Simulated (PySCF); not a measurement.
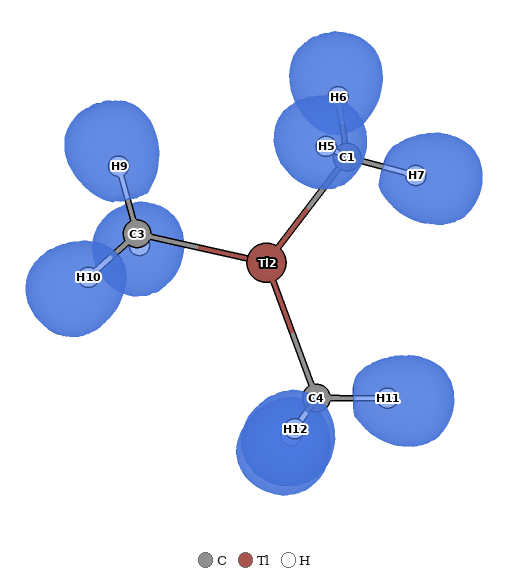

C$_{3}$H$_{9}$Tl (SMILES [CH3][Tl]([CH3])[CH3]). Isosurface of the electron localisation function at 0.9 (blue), seen at a tilt. Core shells and regions of very low density are left out.

Geometry: PBE0-D3(BJ)/def2-SVP.

Computed with PBE0/pcJ-2 Tl:dyall-v3z, SCF density, gas phase, X2C in PySCF 2.14.0.

Input

```
{"job": {"kind": "hnmr", "xc": "PBE0", "basis": {"default": "pcJ-2", "Tl": "dyall-v3z"}, "rel": "so"}, "charge": 0, "multiplicity": 1}
C     -0.457339     2.170413    -0.146715
Tl     0.011194    -0.001012     0.016923
C      2.121248    -0.694687     0.144976
C     -1.661088    -1.471682     0.018006
H     -0.381670     2.462588    -1.205457
H      0.264367     2.764232     0.431307
H     -1.477556     2.374196     0.205575
H      2.290871    -1.132428     1.140071
H      2.819240     0.138490    -0.010241
H      2.300324    -1.473795    -0.610068
H     -2.568394    -1.016724     0.438368
H     -1.863865    -1.766329    -1.023262
H     -1.391519    -2.369793     0.590370
```

Command:

```sh
OMP_NUM_THREADS=4 python heavy_run.py task.json out
```

Identify the bonds, lone pairs and shells in this picture.

The surface consists of nine regions around hydrogen nuclei.

Values along the shortest contacts:
C–Tl (2.22 Å): the ELF peaks at about 0.90 in the valence shell of C, 0.7 Å from its nucleus, and drops to about 0.25 between the two atoms. C–H (1.10 Å): the ELF climbs to about 1 towards the hydrogen, as it does in any bond to H (an ordinary covalent bond to hydrogen).

Time and hardware: the PBE0/pcJ-2 Tl:dyall-v3z NMR shielding run behind this (13 atoms in its input) took 5.8 min of wall time on 4 threads of Intel Xeon Platinum 8559C, with a peak memory of 4.5 GiB. The host was shared, so the time is rough.
